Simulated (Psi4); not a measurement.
# AuF (SMILES [F][Au]) at CASSCF(6,5)/def2-SVP (core potential, density fitting for correlation, nat orbs yes)

Aim: the energy change on altering one bond length of AuF at CASSCF(6,5)/def2-SVP (core potential, density fitting for correlation, nat orbs yes), from 2 runs. 

Program for the calculation: Psi4 1.11.

2 further runs of the same task are left out: 2 that didn't finish.

### Step 1. Starting point

The species is AuF (2 atoms), meant as a singlet with charge 0. SMILES: `[F][Au]`. The coordinates come from a PBE0-D4/def2-TZVP relaxation.

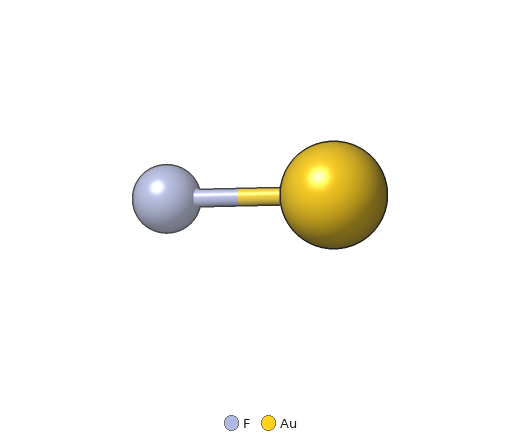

The structure, seen from a chosen angle (fluorine light blue, gold amber).

### Step 2. A single-point energy at CASSCF(6,5)/def2-SVP (core potential, density fitting for correlation, nat orbs yes)

Contents of calc.inp:

```
memory 1600 mb

molecule system {
  0 1
  F      1.58680303    -0.61812942     0.78480326
  Au    -1.53124508     0.50455688    -0.77724436
  units bohr
  symmetry c1
}

set {
  basis def2-SVP
  reference rhf
  scf_type direct
  restricted_docc [11]
  mcscf_type df
  mcscf_algorithm ah
  mcscf_maxiter 40
  active [5]
  nat_orbs true
  mcscf_r_convergence 0.0001
  mcscf_e_convergence 1e-06
}

E, wfn = energy('casscf', return_wfn=True)
```

Launch:

```bash
psi4 -i calc.inp -o calc.out -n 1
```

calc.out:

```text
[...]
    !!!  WARNING: ECP capability is in beta. Please check occupations closely.  !!!
[...]
  Running in c1 symmetry.
[...]
  Nuclear repulsion =   46.674225269671112
[...]
  Multiplicity = 1
[...]
  Nalpha       = 14
  Nbeta        = 14
[...]
    Number of basis functions: 46
[...]
   @DF-RHF iter   1:  -233.98529455973880   -6.93064e-01   1.04614e-02 DIIS/ADIIS
[...]
   @RHF iter  21:  -234.10100717927702   -4.32010e-12   6.65762e-09 DIIS
[...]
    Orbital Energies [Eh]
    ---------------------
    Doubly Occupied:
       1A    -26.160536     2A     -4.739656     3A     -2.784768
       4A     -2.774216     5A     -2.774216     6A     -1.397315
       7A     -0.585326     8A     -0.566613     9A     -0.566613
      10A     -0.495865    11A     -0.495865    12A     -0.460454
      13A     -0.460454    14A     -0.413201
[...]
      Warning! Maxstep = 0.57, scaling to 0.50
   @DF-MCSCF  2:   -234.113688915382   -1.0741e-02  3.08e-03  1.30e-07    8    1  TS
[...]
   Warning! AH might follow negative eigenvalues!
   @DF-MCSCF 15:   -234.156350845754   -3.4092e-06  4.62e-05  5.91e-08    6   11  AH
[...]
   @DF-MCSCF Final Energy: -234.156351671354173
[...]
    Warning: Norm of correction (root 0) is < 1.0E-13
   @CI  1:     0   -234.156351671354   0.0000E+00   1.4514E-13 c
   ==> Energetics <==
    SCF energy =         -234.101007179277019
    Total MCSCF energy = -234.156351671354173
[...]
 Multipole Moments:
 ------------------------------------------------------------------------------------
     Multipole            Electronic (a.u.)      Nuclear  (a.u.)        Total (a.u.)
 ------------------------------------------------------------------------------------
 L = 1.  Multiply by 2.5417464519 to convert [e a0] to [Debye]
 Dipole X            :          0.0000000            0.0000000            0.0000000
 Dipole Y            :         -0.0000001           -0.0000000           -0.0000001
 Dipole Z            :        -25.9579408           23.9489872           -2.0089535
 Magnitude           :                                                    2.0089535
[...]
```

Wall time 8.4 s (1 thread of Intel Xeon 6975P-C (Granite Rapids), shared host); peak memory 0.22 GiB.

### Step 3. The distorted shape

Contents of auf.py:

```python
import psi4

psi4.set_memory(1600000000)
psi4.set_num_threads(1)
psi4.core.set_output_file('psi4.out', False)

m = psi4.geometry("""
0 1
F
Au 1 1.967933
symmetry c1
""")

psi4.set_options({
    'basis': 'def2-SVP',
    'reference': 'rhf',
    'scf_type': 'direct',
    'restricted_docc': [11],
    'mcscf_type': 'df',
    'mcscf_algorithm': 'ah',
    'mcscf_maxiter': 40,
    'active': [5],
    'nat_orbs': True,
    'mcscf_r_convergence': 0.0001,
    'mcscf_e_convergence': 1e-06,
})

e_tot, wfn = psi4.energy('casscf', molecule=m, return_wfn=True)
print(f'total energy {e_tot:.8f} hartree = {e_tot * 27.211386:.5f} eV')
```

Launch:

```bash
python auf.py
```

psi4.out:

```text
[...]
    !!!  WARNING: ECP capability is in beta. Please check occupations closely.  !!!
[...]
  Running in c1 symmetry.
[...]
  Nuclear repulsion =   45.981902343509660
[...]
  Multiplicity = 1
[...]
  Nalpha       = 14
  Nbeta        = 14
[...]
    Number of basis functions: 46
[...]
   @DF-RHF iter   1:  -233.98583903540629   -7.16482e-01   1.04941e-02 ADIIS/DIIS
[...]
   @RHF iter  21:  -234.10140526480052   -4.32010e-12   6.86427e-09 DIIS
[...]
    Orbital Energies [Eh]
    ---------------------
    Doubly Occupied:
       1A    -26.155496     2A     -4.739667     3A     -2.784180
       4A     -2.774906     5A     -2.774906     6A     -1.389368
       7A     -0.577729     8A     -0.559741     9A     -0.559741
      10A     -0.497021    11A     -0.497021    12A     -0.460961
      13A     -0.460961    14A     -0.415216
[...]
      Warning! Maxstep = 0.63, scaling to 0.50
   @DF-MCSCF  2:   -234.114137340324   -1.0788e-02  3.37e-03  1.44e-07    8    1  TS
[...]
   @DF-MCSCF Final Energy: -234.157129223302888
[...]
    Warning: Norm of correction (root 0) is < 1.0E-13
   @CI  1:     0   -234.157129223303   0.0000E+00   1.7767E-13 c
   ==> Energetics <==
    SCF energy =         -234.101405264800519
    Total MCSCF energy = -234.157129223302888
[...]
 Multipole Moments:
 ------------------------------------------------------------------------------------
     Multipole            Electronic (a.u.)      Nuclear  (a.u.)        Total (a.u.)
 ------------------------------------------------------------------------------------
 L = 1.  Multiply by 2.5417464519 to convert [e a0] to [Debye]
 Dipole X            :         -0.0000000            0.0000000           -0.0000000
 Dipole Y            :         -0.0000001            0.0000000           -0.0000001
 Dipole Z            :         26.3658267          -24.3095733            2.0562534
 Magnitude           :                                                    2.0562534
[...]
```

Standard output:

```text
total energy -234.15712922 hartree = -6371.74003 eV
```

Run time: 8.1 s. Hardware: 1 thread of Intel Xeon 6975P-C (Granite Rapids), shared host; peak memory 0.22 GiB.

### Step 4. Outcome

Level: CASSCF(6,5)/def2-SVP (core potential, density fitting for correlation, nat orbs yes).

| quantity | value |
| --- | --- |
| first shape: total energy | -234.15635 Eh |
| first shape: dipole moment (correlated density) | 5.11 D |
| distorted shape: total energy | -234.15713 Eh |
| distorted shape: dipole moment (correlated density) | 5.23 D |
| energy change with the F1–Au2 bond stretched from 1.939 to 1.968 Å | -0.021 eV |

In words: With the F1–Au2 bond stretched from 1.939 to 1.968 Å the energy falls by 0.02 eV (2.0 kJ/mol). The first shape isn't relaxed at this level, so the change isn't measured from a minimum.
